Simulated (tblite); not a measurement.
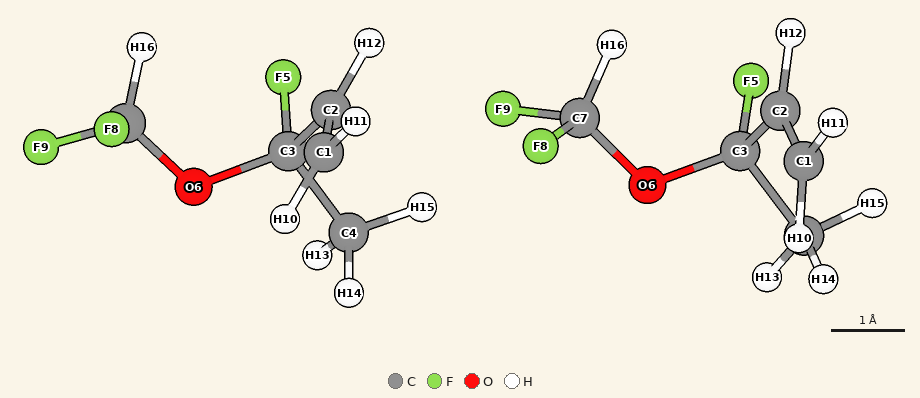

Two geometries of C$_{5}$H$_{7}$F$_{3}$O, drawn at one scale. One is the start of a relaxation, the other its converged end. The picture is a ball-and-stick view, seen from a free direction.

The calculation used GFN2-xTB geometry optimisation, gas phase in tblite. 

Which one is relaxed?

The left one is the relaxed one. Over 84 geometry steps the energy falls by 9.87 kcal/mol. The atom that moves furthest after the best rigid fit is H10 (0.81 Å). Largest moves by element: H 0.81 Å, F 0.67 Å, C 0.33 Å, O 0.10 Å. Some distances before and after: C7–F9 1.383 → 1.340 Å, C4–H15 1.127 → 1.086 Å, C3–O6 1.375 → 1.410 Å, C1–C2 1.295 → 1.319 Å. Bond angles that change, for instance: F5–C3–O6 114.6° → 106.9°, C2–C3–C4 105.9° → 112.7°, O6–C7–F9 114.3° → 108.6°. Groups turn about C2–C3 by about 30°, O6–C7 by about 25°, C3–C4 by about 20°.

The GFN2-xTB geometry optimisation behind this (16 atoms in its input) took 0.83 s of wall time on one thread of Arm Neoverse N1, with a peak memory of 0.18 GiB. The host was shared with other jobs.
